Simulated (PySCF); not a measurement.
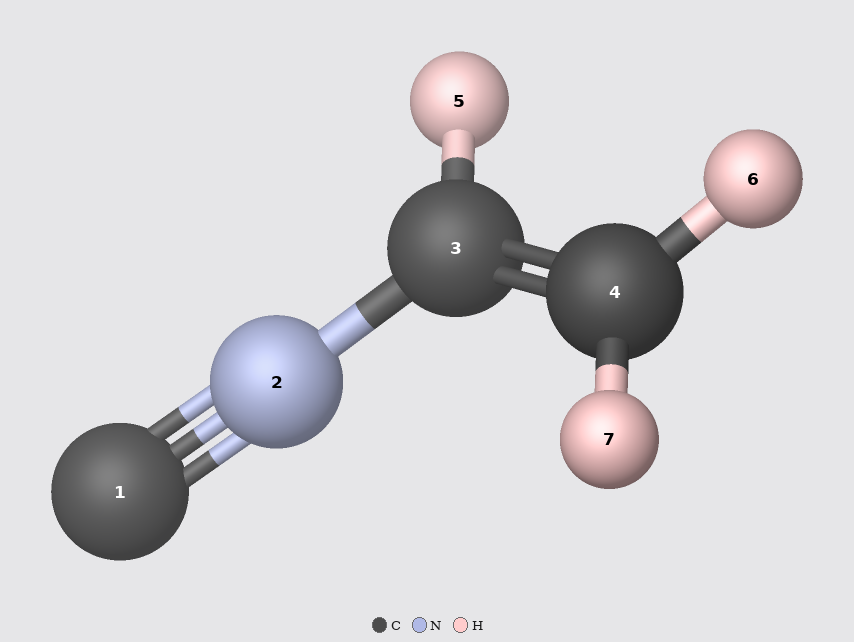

Atoms carry their numbers in the input. The computed structure is the end point of a PBE0-D3(BJ)/def2-SVP optimisation. No frequency run is at hand to confirm it as a minimum.

Give these bond angles: C1–N2–C3, N2–C3–C4, N2–C3–H5, C4–C3–H5, C3–C4–H6, C3–C4–H7, H6–C4–H7.

```
   angle  degrees
C1–N2–C3    177.8
N2–C3–C4    123.4
N2–C3–H5    114.5
C4–C3–H5    122.2
C3–C4–H6    119.7
C3–C4–H7    121.5
H6–C4–H7    118.8
```

Run time: the PBE0-D3(BJ)/def2-SVP geometry optimisation behind this (7 atoms in its input) took 11 s of wall time on one thread of Arm Neoverse V1, with a peak memory of 0.3 GiB. The host was shared with other jobs.
